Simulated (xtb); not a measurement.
# C3H6OS (SMILES CSCC=O): levels of theory compared

Wanted: a comparison of 3 runs (GFN2-xTB, GFN0-xTB, GFN1-xTB) of C3H6OS. 

Program for the calculation: xtb 6.7.1.

9 further runs of the same task are left out: 9 set aside as unsound or not needed.

### Step 1. The molecule

C3H6OS: 11 atoms, total charge 0, spin state singlet. SMILES: `CSCC=O`. One bond was lengthened or shortened from a relaxed shape.

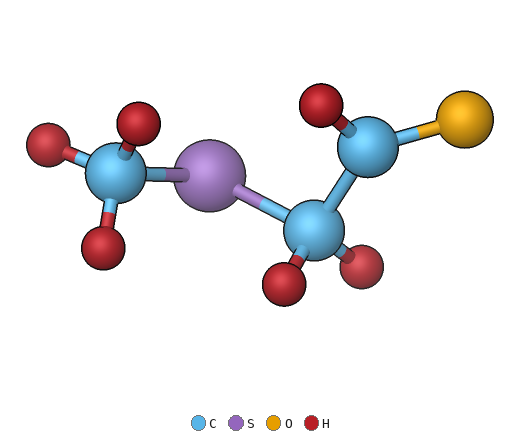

The structure, seen from a chosen angle (carbon blue, sulfur purple, oxygen amber, hydrogen red).

### Step 2. Energy and gradient at GFN2-xTB (run 1)

coord reads:

```
$coord
      0.893424717201     -1.451192500693     -3.236781487769  c
     -1.173633306960      1.063409361563     -2.142951315052  s
      0.230678868033      1.713871990920      0.951135063321  c
     -0.934942000159     -0.080460758934      2.803009973670  c
     -2.388254773563      0.614935778214      4.845692420549  o
      2.831017604563     -0.777599623570     -3.284553764199  h
      0.270608781046     -1.918975305583     -5.133594085362  h
      0.719418735645     -3.098221099133     -2.026752055649  h
      2.267444582416      1.457360566764      0.792681527771  h
     -0.223951443029      3.663918173444      1.425021683593  h
     -0.596586537544     -2.093926150201      2.343334093855  h
$end
```

Started as:

```bash
$ xtb coord --chrg 0 --gfn 2 --grad --parallel 1 > xtb.out
```

What it wrote:

```text
* xtb version 6.7.1
[...]
          :  # basis functions                  32          :
[...]
          :  # electrons                        30          :
[...]
          :  Hamiltonian                  GFN2-xTB          :
[...]
          :  net charge                          0          :
          :  unpaired electrons                  0          :
[...]
   *** convergence criteria satisfied after 11 iterations ***
[...]
         ::                     SUMMARY                     ::
         :::::::::::::::::::::::::::::::::::::::::::::::::::::
         :: total energy             -16.719359497164 Eh    ::
         :: gradient norm              0.216042980422 Eh/a0 ::
         :: HOMO-LUMO gap              1.775366854385 eV    ::
         ::.................................................::
         :: SCC energy               -16.860406948054 Eh    ::
         :: -> isotropic ES            0.029634234172 Eh    ::
         :: -> anisotropic ES          0.002943781466 Eh    ::
         :: -> anisotropic XC          0.011109696860 Eh    ::
         :: -> dispersion             -0.006112409163 Eh    ::
         :: repulsion energy           0.141047450889 Eh    ::
         :: add. restraining           0.000000000000 Eh    ::
         :: total charge               0.000000000000 e     ::
         :::::::::::::::::::::::::::::::::::::::::::::::::::::
[...]
        15        2.0000           -0.3834805             -10.4350 (HOMO)
        16                         -0.3182369              -8.6597 (LUMO)
[...]
          | TOTAL ENERGY              -16.719359497164 Eh   |
          | GRADIENT NORM               0.216042980422 Eh/α |
          | HOMO-LUMO GAP               1.775366854385 eV   |
           -------------------------------------------------
[...]
```

Standard error:

```text
normal termination of xtb
```

Run time: 0.034 s. Hardware: 1 thread of Intel Xeon Platinum 8375C at 2.90GHz (Ice Lake), shared host.

### Step 3. Energy and gradient at GFN0-xTB (run 2)

struc.tmol reads:

```
$coord
      0.893424717201     -1.451192500693     -3.236781487769  c
     -1.173633306960      1.063409361563     -2.142951315052  s
      0.230678868033      1.713871990920      0.951135063321  c
     -0.934942000159     -0.080460758934      2.803009973670  c
     -2.388254773563      0.614935778214      4.845692420549  o
      2.831017604563     -0.777599623570     -3.284553764199  h
      0.270608781046     -1.918975305583     -5.133594085362  h
      0.719418735645     -3.098221099133     -2.026752055649  h
      2.267444582416      1.457360566764      0.792681527771  h
     -0.223951443029      3.663918173444      1.425021683593  h
     -0.596586537544     -2.093926150201      2.343334093855  h
$end
```

Started as:

```bash
$ xtb struc.tmol --grad --json --gfn 0 > run.log 2> xtb.err
```

What it wrote:

```text
* xtb version 6.7.1
[...]
          :  # basis functions                  38          :
[...]
          :  # electrons                        30          :
[...]
 Zeroth order Hamiltonian       ...        0 min,  0.000 sec ( 14.126%)
[...]
         ::                     SUMMARY                     ::
         :::::::::::::::::::::::::::::::::::::::::::::::::::::
         :: total energy             -16.145370964317 Eh    ::
         :: gradient norm              0.197830503030 Eh/a0 ::
         :: HOMO-LUMO gap              2.085573958136 eV    ::
         ::.................................................::
         :: H0 energy                -16.242490394522 Eh    ::
         :: repulsion energy           0.150841991573 Eh    ::
         :: electrostat energy        -0.041354216897 Eh    ::
         :: -> Gsolv                   0.000000000000 Eh    ::
         ::    -> Gsasa                0.000000000000 Eh    ::
         ::    -> Gshift               0.000000000000 Eh    ::
         :: dispersion energy         -0.002804346587 Eh    ::
         :: short-range corr.         -0.009563997884 Eh    ::
         :: add. restraining           0.000000000000 Eh    ::
         :: total charge               0.000000000000 e     ::
         :::::::::::::::::::::::::::::::::::::::::::::::::::::
[...]
        15        2.0000           -0.3936905             -10.7129 (HOMO)
        16                         -0.3170471              -8.6273 (LUMO)
[...]
          | TOTAL ENERGY              -16.145370964317 Eh   |
          | GRADIENT NORM               0.197830503030 Eh/α |
          | HOMO-LUMO GAP               2.085573958136 eV   |
           -------------------------------------------------
[...]
```

Standard error:

```text
normal termination of xtb
```

Wall time 0.034 s (1 thread of Intel Xeon Platinum 8375C at 2.90GHz (Ice Lake), shared host).

### Step 4. Energy and gradient at GFN1-xTB (run 3)

mol.xyz reads:

```xyz
11

C      0.47278    -0.76794    -1.71283
S     -0.62106     0.56273    -1.13400
C      0.12207     0.90694     0.50332
C     -0.49475    -0.04258     1.48329
O     -1.26381     0.32541     2.56423
H      1.49811    -0.41149    -1.73811
H      0.14320    -1.01548    -2.71658
H      0.38070    -1.63951    -1.07251
H      1.19988     0.77120     0.41947
H     -0.11851     1.93886     0.75409
H     -0.31570    -1.10806     1.24004
```

Started as:

```bash
$ xtb mol.xyz --gfn 1 --grad --json | tee out.txt
```

What it wrote:

```text
* xtb version 6.7.1
[...]
          :  # basis functions                  38          :
[...]
          :  # electrons                        30          :
[...]
          :  Hamiltonian                  GFN1-xTB          :
[...]
          :  net charge                          0          :
          :  unpaired electrons                  0          :
[...]
   *** convergence criteria satisfied after 12 iterations ***
[...]
         ::                     SUMMARY                     ::
         :::::::::::::::::::::::::::::::::::::::::::::::::::::
         :: total energy             -17.904697282100 Eh    ::
         :: gradient norm              0.224311955477 Eh/a0 ::
         :: HOMO-LUMO gap              2.333487846759 eV    ::
         ::.................................................::
         :: SCC energy               -18.040183496214 Eh    ::
         :: -> electrostatic           0.059855169129 Eh    ::
         :: repulsion energy           0.139244874260 Eh    ::
         :: dispersion energy         -0.003758660146 Eh    ::
         :: halogen bond corr.         0.000000000000 Eh    ::
         :: add. restraining           0.000000000000 Eh    ::
         :: total charge               0.000000000000 e     ::
         :::::::::::::::::::::::::::::::::::::::::::::::::::::
[...]
        15        2.0000           -0.4237724             -11.5314 (HOMO)
        16                         -0.3380183              -9.1979 (LUMO)
[...]
          | TOTAL ENERGY              -17.904697282100 Eh   |
          | GRADIENT NORM               0.224311955477 Eh/α |
          | HOMO-LUMO GAP               2.333487846759 eV   |
           -------------------------------------------------
[...]
```

Standard error:

```text
normal termination of xtb
```

Run time: 0.034 s. Hardware: 1 thread of Intel Xeon Platinum 8375C at 2.90GHz (Ice Lake), shared host.

### Step 5. The series

```csv
run,level,energy (Eh),dipole moment (D),HOMO energy (eV),LUMO energy (eV),wall time
1,GFN2-xTB,-16.719359,4.97,-10.44,-8.66,0.034 s
2,GFN0-xTB,-16.145371,5.66,-10.71,-8.63,0.034 s
3,GFN1-xTB,-17.904697,5.75,-11.53,-9.20,0.034 s
```

### Step 6. Results

| quantity | value |
| --- | --- |
| run 3: total energy | -17.90470 Eh |
| run 3: dipole moment | 5.75 D |
| run 3: HOMO energy | -11.53 eV |
| run 3: LUMO energy | -9.20 eV |
| run 3: HOMO–LUMO gap | 2.33 eV |
| run 3: dispersion energy | -9.87 kJ/mol |
| run 3: largest force on an atom | 8.832 eV/Å |

**Reading.** The dipole moment (its size) runs from 4.97 D (GFN2-xTB) to 5.75 D (GFN1-xTB). The HOMO–LUMO gap runs from 1.78 eV (GFN2-xTB) to 2.33 eV (GFN1-xTB). Force-field and semi-empirical energies have zeros of their own, so their totals don't compare. All runs together took 0.1 s, the longest 0.034 s.
